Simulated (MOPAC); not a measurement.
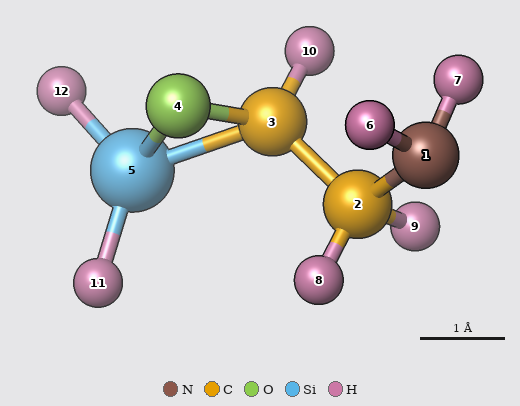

**Figure 1.** The structure (ball-and-stick view, seen at a tilt; atoms are numbered from 1 in the order of the input).

# Energy and gradient calculation, with input and output: C2H7NOSi

C2H7NOSi, computed with AM1, closed shell (MOPAC 23.2.5).

The geometry: force field.

**Input (calc.mop)**
```
AM1 DISP GRADIENTS BONDS 1SCF AUX(PRECISION=6) THREADS=1
gradient of C2H7NOSi

N -1.291600 1 -0.760300 1 1.394200 1
C -0.098100 1 -0.846200 1 0.635400 1
C 0.225600 1 0.492000 1 0.075600 1
O -0.410700 1 0.922600 1 -1.054500 1
Si 1.071500 1 0.624900 1 -1.568700 1
H -2.047000 1 -0.332200 1 0.740200 1
H -1.207400 1 0.001100 1 2.104400 1
H -0.190400 1 -1.588000 1 -0.146800 1
H 0.699000 1 -1.179600 1 1.350600 1
H 0.536800 1 1.221900 1 0.859700 1
H 1.074500 1 -0.540100 1 -2.437700 1
H 1.714800 1 1.928600 1 -1.918500 1
```

Run as:
```bash
mopac calc.mop
```

**Log**
```
MOPAC v23.2.5
AM1 CALCULATION RESULTS

 *  AM1        - The AM1 Hamiltonian to be used
 *  1SCF       - DO 1 SCF AND THEN STOP
 *  THREADS=1  - MULTI-THREADING NOT USED
 *  AUX        - OUTPUT AUXILIARY INFORMATION
 *  GRADIENTS  - ALL GRADIENTS TO BE PRINTED
 *  DISP       - PRINT DISPERSION AND HYDROGEN BOND ENERGIES
 *  BONDS      - FINAL BOND-ORDER MATRIX TO BE PRINTED
AM1 DISP GRADIENTS BONDS 1SCF AUX(PRECISION=6) THREADS=1
 gradient of C2H7NOSi

   ATOM   CHEMICAL          X               Y               Z
  NUMBER   SYMBOL      (ANGSTROMS)     (ANGSTROMS)     (ANGSTROMS)

     1       N         -1.29160000  *  -0.76030000  *   1.39420000  *
     2       C         -0.09810000  *  -0.84620000  *   0.63540000  *
     3       C          0.22560000  *   0.49200000  *   0.07560000  *
     4       O         -0.41070000  *   0.92260000  *  -1.05450000  *
     5      Si          1.07150000  *   0.62490000  *  -1.56870000  *
     6       H         -2.04700000  *  -0.33220000  *   0.74020000  *
     7       H         -1.20740000  *   0.00110000  *   2.10440000  *
     8       H         -0.19040000  *  -1.58800000  *  -0.14680000  *
     9       H          0.69900000  *  -1.17960000  *   1.35060000  *
    10       H          0.53680000  *   1.22190000  *   0.85970000  *
    11       H          1.07450000  *  -0.54010000  *  -2.43770000  *
    12       H          1.71480000  *   1.92860000  *  -1.91850000  *

          CARTESIAN COORDINATES

    NO.       ATOM           X           Y           Z

     1         N         -1.2916     -0.7603      1.3942
     2         C         -0.0981     -0.8462      0.6354
     3         C          0.2256      0.4920      0.0756
     4         O         -0.4107      0.9226     -1.0545
     5        Si          1.0715      0.6249     -1.5687
     6         H         -2.0470     -0.3322      0.7402
     7         H         -1.2074      0.0011      2.1044
     8         H         -0.1904     -1.5880     -0.1468
     9         H          0.6990     -1.1796      1.3506
    10         H          0.5368      1.2219      0.8597
    11         H          1.0745     -0.5401     -2.4377
    12         H          1.7148      1.9286     -1.9185

           Empirical Formula: C2 H7 N O Si  =    12 atoms

      MOLECULAR POINT GROUP   :   C1

      RHF CALCULATION, NO. OF DOUBLY OCCUPIED LEVELS = 15

 -------------------------------------------------------------------------------
 AM1 DISP GRADIENTS BONDS 1SCF AUX(PRECISION=6) THREADS=1
 gradient of C2H7NOSi

     1SCF WAS SPECIFIED, SO BFGS WAS NOT USED
     SCF FIELD WAS ACHIEVED

                              AM1 CALCULATION

          FINAL HEAT OF FORMATION =         13.04207 KCAL/MOL =      54.56801 KJ/MOL

          TOTAL ENERGY            =     -22165.09766 KCAL/MOL = ELECTRONIC ENERGY + CORE-CORE REPULSION
          ENERGY OF ATOMS         =      22178.13973 KCAL/MOL
                              SUM =         13.04207 KCAL/MOL
          DISPERSION ENERGY       =          0.00000 KCAL/MOL
                              SUM =         13.04207 KCAL/MOL = FINAL HEAT OF FORMATION

          TOTAL ENERGY            =       -961.16961 EV
          ELECTRONIC ENERGY       =      -3274.28601 EV
          CORE-CORE REPULSION     =       2313.11640 EV
          COSMO AREA              =        129.23 SQUARE ANGSTROMS
          COSMO VOLUME            =        121.08 CUBIC ANGSTROMS

          GRADIENT NORM           =        360.34251          =       104.02192 PER ATOM
          IONIZATION POTENTIAL    =          9.390733 EV
          HOMO LUMO ENERGIES (EV) =         -9.391 -0.314
          NO. OF FILLED LEVELS    =         15
          MOLECULAR WEIGHT        =         89.1689         POINT GROUP:  C1

          MOLECULAR DIMENSIONS (Angstroms)

            Atom       Atom       Distance
            H    12    H     7     5.33275
            H    11    H    10     3.10878
            H     9    H     6     2.83655

          SCF CALCULATIONS        =          1

          WALL-CLOCK TIME         =      0.012 SECONDS
          COMPUTATION TIME        =      0.015 SECONDS

          LARGEST ATOMIC GRADIENTS

          Atom     Label                     Cartesian Gradients           Cartesian Coordinates       |Gradient|
                                           X          Y          Z        X          Y          Z

             4       O                 241.311    -59.908    -42.952   -0.41070    0.92260   -1.05450    252.319
             5      Si                -181.911     20.075     74.239    1.07150    0.62490   -1.56870    197.500
             3       C                 -97.902      4.308    -17.615    0.22560    0.49200    0.07560     99.567
             1       N                  87.787    -45.966     -5.644   -1.29160   -0.76030    1.39420     99.253
             6       H                 -33.863     32.013    -33.367   -2.04700   -0.33220    0.74020     57.314
             8       H                   5.840     25.309     25.151   -0.19040   -1.58800   -0.14680     36.156
             7       H                  -2.839     28.393     14.938   -1.20740    0.00110    2.10440     32.208
             2       C                  -6.802    -16.258    -19.348   -0.09810   -0.84620    0.63540     26.171
            12       H                  -4.350     20.116     -2.122    1.71480    1.92860   -1.91850     20.690
            10       H                  16.400     -8.280      6.952    0.53680    1.22190    0.85970     19.643

       FINAL  POINT  AND  DERIVATIVES

   PARAMETER     ATOM    TYPE            VALUE        GRADIENT
      1          1  N    CARTESIAN X    -1.291600     87.786773  KCAL/ANGSTROM
      2          1  N    CARTESIAN Y    -0.760300    -45.965586  KCAL/ANGSTROM
      3          1  N    CARTESIAN Z     1.394200     -5.643863  KCAL/ANGSTROM
      4          2  C    CARTESIAN X    -0.098100     -6.801852  KCAL/ANGSTROM
      5          2  C    CARTESIAN Y    -0.846200    -16.257831  KCAL/ANGSTROM
      6          2  C    CARTESIAN Z     0.635400    -19.347821  KCAL/ANGSTROM
      7          3  C    CARTESIAN X     0.225600    -97.901792  KCAL/ANGSTROM
      8          3  C    CARTESIAN Y     0.492000      4.308347  KCAL/ANGSTROM
      9          3  C    CARTESIAN Z     0.075600    -17.615454  KCAL/ANGSTROM
     10          4  O    CARTESIAN X    -0.410700    241.310919  KCAL/ANGSTROM
     11          4  O    CARTESIAN Y     0.922600    -59.908035  KCAL/ANGSTROM
     12          4  O    CARTESIAN Z    -1.054500    -42.951868  KCAL/ANGSTROM
     13          5 Si    CARTESIAN X     1.071500   -181.911191  KCAL/ANGSTROM
     14          5 Si    CARTESIAN Y     0.624900     20.074522  KCAL/ANGSTROM
     15          5 Si    CARTESIAN Z    -1.568700     74.239403  KCAL/ANGSTROM
     16          6  H    CARTESIAN X    -2.047000    -33.863138  KCAL/ANGSTROM
     17          6  H    CARTESIAN Y    -0.332200     32.012668  KCAL/ANGSTROM
     18          6  H    CARTESIAN Z     0.740200    -33.366532  KCAL/ANGSTROM
     19          7  H    CARTESIAN X    -1.207400     -2.839075  KCAL/ANGSTROM
     20          7  H    CARTESIAN Y     0.001100     28.393083  KCAL/ANGSTROM
     21          7  H    CARTESIAN Z     2.104400     14.937986  KCAL/ANGSTROM
     22          8  H    CARTESIAN X    -0.190400      5.840019  KCAL/ANGSTROM
     23          8  H    CARTESIAN Y    -1.588000     25.309202  KCAL/ANGSTROM
     24          8  H    CARTESIAN Z    -0.146800     25.150882  KCAL/ANGSTROM
     25          9  H    CARTESIAN X     0.699000    -11.107538  KCAL/ANGSTROM
     26          9  H    CARTESIAN Y    -1.179600      0.911749  KCAL/ANGSTROM
     27          9  H    CARTESIAN Z     1.350600     -0.323516  KCAL/ANGSTROM
     28         10  H    CARTESIAN X     0.536800     16.399643  KCAL/ANGSTROM
     29         10  H    CARTESIAN Y     1.221900     -8.279548  KCAL/ANGSTROM
     30         10  H    CARTESIAN Z     0.859700      6.952098  KCAL/ANGSTROM
     31         11  H    CARTESIAN X     1.074500    -12.562725  KCAL/ANGSTROM
     32         11  H    CARTESIAN Y    -0.540100     -0.714791  KCAL/ANGSTROM
     33         11  H    CARTESIAN Z    -2.437700      0.090431  KCAL/ANGSTROM
     34         12  H    CARTESIAN X     1.714800     -4.350045  KCAL/ANGSTROM
     35         12  H    CARTESIAN Y     1.928600     20.116222  KCAL/ANGSTROM
     36         12  H    CARTESIAN Z    -1.918500     -2.121746  KCAL/ANGSTROM

   ATOM   CHEMICAL          X               Y               Z
  NUMBER   SYMBOL      (ANGSTROMS)     (ANGSTROMS)     (ANGSTROMS)

     1       N         -1.29160000  *  -0.76030000  *   1.39420000  *
     2       C         -0.09810000  *  -0.84620000  *   0.63540000  *
     3       C          0.22560000  *   0.49200000  *   0.07560000  *
     4       O         -0.41070000  *   0.92260000  *  -1.05450000  *
     5      Si          1.07150000  *   0.62490000  *  -1.56870000  *
     6       H         -2.04700000  *  -0.33220000  *   0.74020000  *
     7       H         -1.20740000  *   0.00110000  *   2.10440000  *
     8       H         -0.19040000  *  -1.58800000  *  -0.14680000  *
     9       H          0.69900000  *  -1.17960000  *   1.35060000  *
    10       H          0.53680000  *   1.22190000  *   0.85970000  *
    11       H          1.07450000  *  -0.54010000  *  -2.43770000  *
    12       H          1.71480000  *   1.92860000  *  -1.91850000  *

                             CARTESIAN COORDINATES

   1    N       -1.291600000    -0.760300000     1.394200000
   2    C       -0.098100000    -0.846200000     0.635400000
   3    C        0.225600000     0.492000000     0.075600000
   4    O       -0.410700000     0.922600000    -1.054500000
   5   Si        1.071500000     0.624900000    -1.568700000
   6    H       -2.047000000    -0.332200000     0.740200000
   7    H       -1.207400000     0.001100000     2.104400000
   8    H       -0.190400000    -1.588000000    -0.146800000
   9    H        0.699000000    -1.179600000     1.350600000
  10    H        0.536800000     1.221900000     0.859700000
  11    H        1.074500000    -0.540100000    -2.437700000
  12    H        1.714800000     1.928600000    -1.918500000

           Empirical Formula: C2 H7 N O Si  =    12 atoms

      MOLECULAR POINT GROUP   :   C1

                  EIGENVALUES
 -40.30420 -35.72299 -27.72381 -22.77598 -18.06833 -17.74713 -16.83803 -15.77196
 -14.80732 -13.57648 -13.19832 -12.23021 -11.50615 -10.49178  -9.39073  -0.31403
   0.78304   1.62717   1.70823   3.54851   3.73112   3.80252   4.19255   4.69470
   4.73465   5.58505   5.99184

              NET ATOMIC CHARGES AND DIPOLE CONTRIBUTIONS

  ATOM NO.   TYPE          CHARGE      No. of ELECS.   s-Pop       p-Pop
    1          N          -0.293899        5.2939     1.65012     3.64378
    2          C          -0.074528        4.0745     1.20629     2.86824
    3          C          -0.309560        4.3096     1.25637     3.05319
    4          O          -0.446747        6.4467     1.87575     4.57100
    5         Si           0.880482        3.1195     0.82268     2.29683
    6          H           0.137800        0.8622     0.86220
    7          H           0.124664        0.8753     0.87534
    8          H           0.103740        0.8963     0.89626
    9          H           0.098585        0.9014     0.90142
   10          H           0.130845        0.8692     0.86915
   11          H          -0.179970        1.1800     1.17997
   12          H          -0.171411        1.1714     1.17141
 DIPOLE           X         Y         Z       TOTAL
 POINT-CHG.     3.091    -0.614    -0.136     3.154
 HYBRID        -0.451     1.272    -0.087     1.352
 SUM            2.640     0.657    -0.223     2.730

          ATOMIC ORBITAL ELECTRON POPULATIONS

     Atom    s        px        py        pz
    1  N   1.65012   1.07261   1.43685   1.13433
    2  C   1.20629   0.95522   0.92947   0.98354
    3  C   1.25637   1.11338   1.02099   0.91882
    4  O   1.87575   1.47822   1.83939   1.25339
    5 Si   0.82268   0.69822   0.81107   0.78755
    6  H   0.86220
    7  H   0.87534
    8  H   0.89626
    9  H   0.90142
   10  H   0.86915
   11  H   1.17997
   12  H   1.17141

          BONDING CONTRIBUTION OF EACH M.O.

  1.2363  1.3438  1.3002  1.6006  1.7692  1.4774  1.6318  1.8855  1.9181  1.7604
  1.6992  2.0351  1.0733  1.1610  1.4486 -2.0804 -1.7277 -1.8325 -1.9426 -1.9739
 -1.9462 -1.9596 -2.0864 -1.9840 -1.9149 -1.9550 -1.9374

            (VALENCIES)   BOND ORDERS

     1  N     (2.989)     2  C 1.018     7  H 0.961     6  H 0.959     5 Si 0.022     3  C 0.022

     2  C     (3.930)     1  N 1.018     8  H 0.955     9  H 0.955     3  C 0.947     4  O 0.024     5 Si 0.011

     3  C     (3.868)     4  O 1.017     2  C 0.947    10  H 0.930     5 Si 0.928     1  N 0.022

     4  O     (1.977)     3  C 1.017     5 Si 0.860     2  C 0.024    10  H 0.023    12  H 0.021    11  H 0.020

     5 Si     (3.711)    12  H 0.939    11  H 0.938     3  C 0.928     4  O 0.860     1  N 0.022    10  H 0.011
                          2  C 0.011

     6  H     (0.981)     1  N 0.959     9  H 0.014

     7  H     (0.984)     1  N 0.961     8  H 0.013

     8  H     (0.989)     2  C 0.955     7  H 0.013

     9  H     (0.990)     2  C 0.955     6  H 0.014

    10  H     (0.983)     3  C 0.930     4  O 0.023     5 Si 0.011

    11  H     (0.968)     5 Si 0.938     4  O 0.020

    12  H     (0.971)     5 Si 0.939     4  O 0.021

 *                    *
 * JOB ENDED NORMALLY *
 *                    *

 TOTAL JOB TIME:             0.02 SECONDS

 == MOPAC DONE ==
```

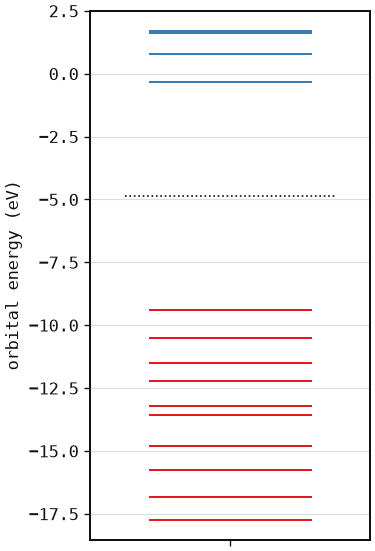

**Figure 2.** Orbital energies near the frontier; the dotted line parts filled from empty levels, and levels within 0.02 eV of each other stand side by side. Highest filled −9.39 eV, lowest empty −0.31 eV, 9.08 eV apart.

**Summary**

| quantity | value |
| --- | --- |
| outcome | converged |
| total energy | −35.322332 hartree |
| dispersion energy | 0.000000 hartree |
| heat of formation | 13.04 kcal/mol |
| basis functions | 27 |
| largest force | 10.942 eV/Å |
| HOMO | −9.39 eV |
| LUMO | −0.31 eV |
| dipole moment | 2.73 D |
| hardware | 1 thread of Arm Neoverse N1, 98 GiB of memory available, shared host |
| peak memory | 0.12 GiB |

**Notes**

MOPAC's energies along a path are heats of formation.
